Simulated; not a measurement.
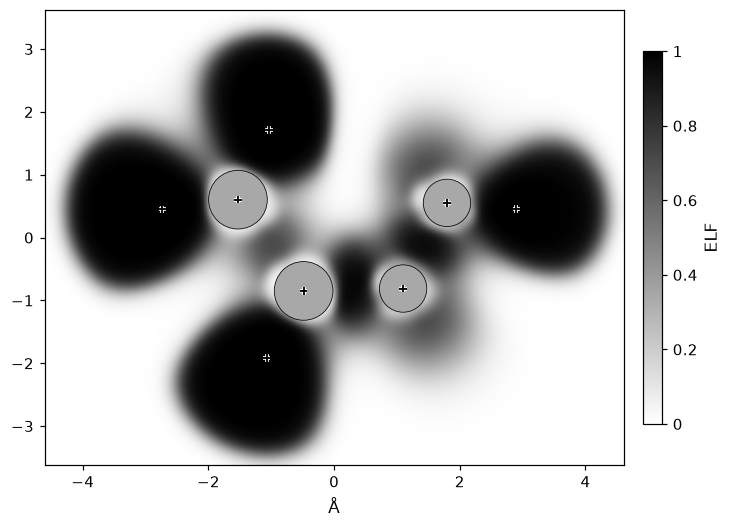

The ELF on a plane through atoms (crosses mark nuclei in the plane; grey discs cover the cores).

All numbers below come from RKS PBE0-D4/def2-TZVP.

Candidates:
A. C$_{2}$H$_{10}$B$_{2}$
B. C$_{8}$H$_{14}$CuNO
C. C$_{2}$H$_{6}$AlN

### Which candidate gave the map?

Candidate A: C$_{2}$H$_{10}$B$_{2}$ on the plane of atoms H7, B6 and H8, which holds B, C and H. C–C (1.53 Å): the ELF peaks at about 0.95 between the atoms, as expected for localised, covalent bonding. C–B (1.58 Å): the ELF peaks at about 1 between the atoms: a shared electron pair.

Cost: 3 timed runs behind this (PBE0-D4/def2-TZVP single point; inputs of 10 to 25 atoms) took 2.1 to 18 s of wall time each, on 4 threads of Arm Neoverse N1 or Arm Neoverse V2. The hosts were shared, and the program was a development build.
